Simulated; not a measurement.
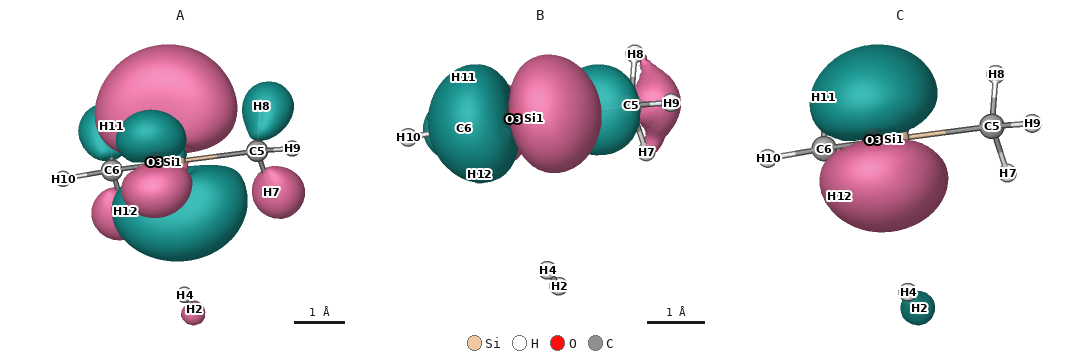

Figure 1: C2H6OSi···H2. Three frontier orbitals at ±0.1 Å⁻³ᐟ² (teal and pink are the two phases), in no order.

The product side of a reaction path; geometry: PBE0-D4/def2-TZVP.

Level of theory: RKS PBE0-D4/def2-TZVPP.

Input file:

```
crystal:
  periodic: [false, false, false]
  atoms:
    - {symbol: Si, position_ang: [-0.470573, -0.575636, 0.306344]}
    - {symbol: H, position_ang: [1.228661, -0.593023, -2.200856]}
    - {symbol: O, position_ang: [-0.985939, -1.993206, 0.115866]}
    - {symbol: H, position_ang: [0.839067, -1.213354, -2.042761]}
    - {symbol: C, position_ang: [1.060479, -0.150757, 1.262501]}
    - {symbol: C, position_ang: [-1.320794, 0.932683, -0.357708]}
    - {symbol: H, position_ang: [1.747922, 0.435771, 0.645834]}
    - {symbol: H, position_ang: [0.806089, 0.462841, 2.132296]}
    - {symbol: H, position_ang: [1.564297, -1.055632, 1.601916]}
    - {symbol: H, position_ang: [-2.191874, 0.652670, -0.949851]}
    - {symbol: H, position_ang: [-1.641833, 1.579883, 0.464358]}
    - {symbol: H, position_ang: [-0.635401, 1.517762, -0.978039]}
basis:
  gaussian: {orbitals: def2-TZVPP}
hamiltonian: {xc: pbe0, dispersion: d4}
output: {orbitals: {seedname: orbitals}}
```

Run with:

```sh
dft run in.yaml --threads 4 --pin off --events-out ev --progress --plain --max-ram 9574MiB
```

Order the three orbitals by energy and name them.

Answer. C is the HOMO−1 (−8.28 eV). Its weight (Hirshfeld) is mainly on O3 (about 70 %) and Si1 (about 25 %). B is the HOMO (−7.48 eV). By Hirshfeld shares it lies mainly on O3 (about 70 %), C6 (about 5 %) and C5 (about 5 %); largely a lone pair of O3. A is the LUMO (−0.71 eV). It lies mainly on Si1 (about 55 %), O3 (about 15 %), C6 (about 5 %) and C5 (about 5 %).

What is the HOMO–LUMO gap?

Answer. 6.77 eV between the orbital energies.

A run of the PBE0-D4/def2-TZVPP calculation behind this (12 atoms in its input) took 3.8 s on 4 threads of Arm Neoverse N1. The host was shared with other jobs. The program was a development build.
